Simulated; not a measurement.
System: Rb₃HSe, space group Pm-3m (No. 221) (cell built by us, not taken from a database).

Input file:
```
crystal:
  lattice:
    - [5.2854, 0.0, 0.0]
    - [0.0, 5.2854, 0.0]
    - [0.0, 0.0, 5.2854]
  atoms:
    - { symbol: Se, position: [0.0, 0.0, 0.0] }
    - { symbol: H, position: [0.5, 0.5, 0.5] }
    - { symbol: Rb, position: [0.5, 0.5, 0.0] }
    - { symbol: Rb, position: [0.5, 0.0, 0.5] }
    - { symbol: Rb, position: [0.0, 0.5, 0.5] }
basis:
  ecutwfc: 420
kpoints:
  mp_grid: { grid: [6, 6, 6] }
hamiltonian:
  xc: lda
scf:
  occupations: { method: fixed }
output:
  forces: true
  stress: true
  eigenvalues: true
elastic:
  mode: relaxed_ion
  stencil: two_point
```

Launched with:
```bash
dft run input.yaml --threads 1 --pin off --max-ram 1228MiB --backend cpu --events-out ev --progress --plain --runs-dir out
```

Computed with an electronic-structure code: elastic stress-strain coefficients at zero temperature from small strains of the given cell, Voigt order xx yy zz yz xz xy, Cartesian axes of the cell vectors; plane waves with PAW datasets, Γ-centred k mesh. Level: LDA, no spin polarisation.

- wave cutoff: 420 eV
- k mesh: 6×6×6
- occupations: fixed
- ions: relaxed
- strain amplitude: 0.002

Predict the Young's modulus as a function of direction in the xy, xz and yz planes.

Over all directions E runs from 22 to 41 GPa, a ratio of 1.81. E is 41 GPa along x, y and z alike, and 22 GPa along the body diagonal x + y + z. The Hill averages are K = 16 GPa and G = 12 GPa, Poisson's ratio 0.21; K/G = 1.38.

Stiffness matrix C (GPa), Voigt order:
```csv
,xx,yy,zz,yz,xz,xy
xx,41.3,3.9,3.9,0.0,0.0,0.0
yy,3.9,41.3,3.9,0.0,0.0,0.0
zz,3.9,3.9,41.3,0.0,0.0,0.0
yz,0.0,0.0,0.0,8.8,0.0,0.0
xz,0.0,0.0,0.0,0.0,8.8,0.0
xy,0.0,0.0,0.0,0.0,0.0,8.8
```

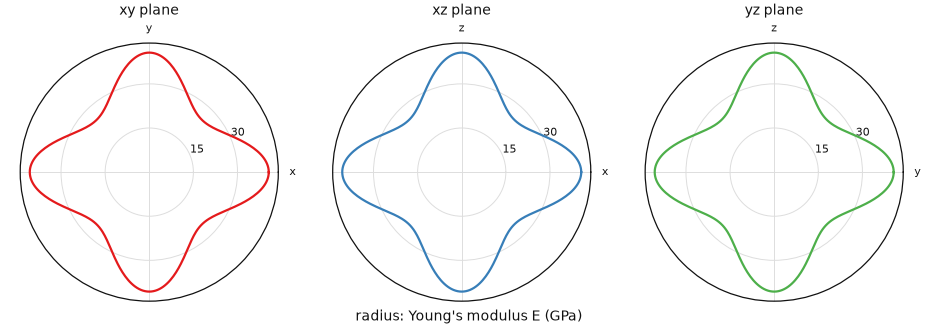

The LDA elastic-constant run behind this (5 atoms in its input) needed 44 s on one thread (processor not recorded). The program was a development build.
